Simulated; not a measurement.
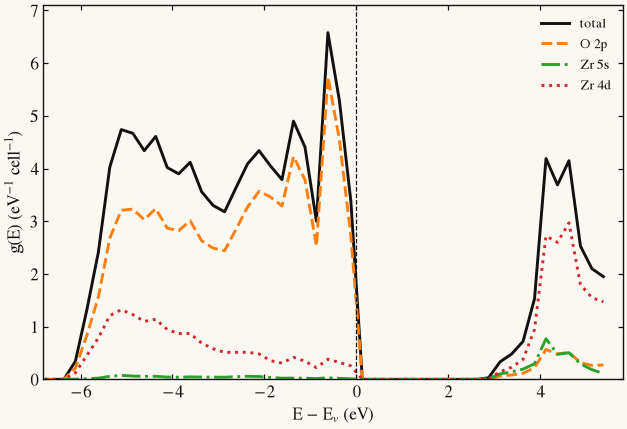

Density of states. Energies are counted from the top of the valence band. The partial curves are projected on Löwdin-orthogonalised atomic shells.

Calculation on ZrO$_{2}$, space group P1 (No. 1), 6 atoms in the cell.

Level of theory: DFT with PBE, PAW plane waves, no spin polarisation, 5×5×4 k mesh, 420 eV cutoff, Fermi-Dirac smearing of 0.066 eV.

**Metal or insulator, going by the density of states?**

There is a gap; over the k points computed it is 2.97 eV.

**How wide is the upper valence band?**

The upper group of valence states starts about 6.1 eV under the valence-band top, with a gap beneath it; it holds about 24 electrons a cell.

**Where is the tallest peak in the window, and which states make it?**

The tallest peak in the window is at −0.6 eV; by projected weight it is O 2p (90 %).

The atoms aren't at rest in this cell (largest force 9.9 eV/Å), so the relaxed material can differ. The cell is at 102 GPa in this functional.

The run behind this (6 atoms in its input) took 14 s of wall time on 2 threads (processor not recorded). The command was `dft run input.yaml --threads 2 --pin off --max-ram 2560MiB --backend cpu --events-out ev --progress --plain --runs-dir out`. The program was a development build.
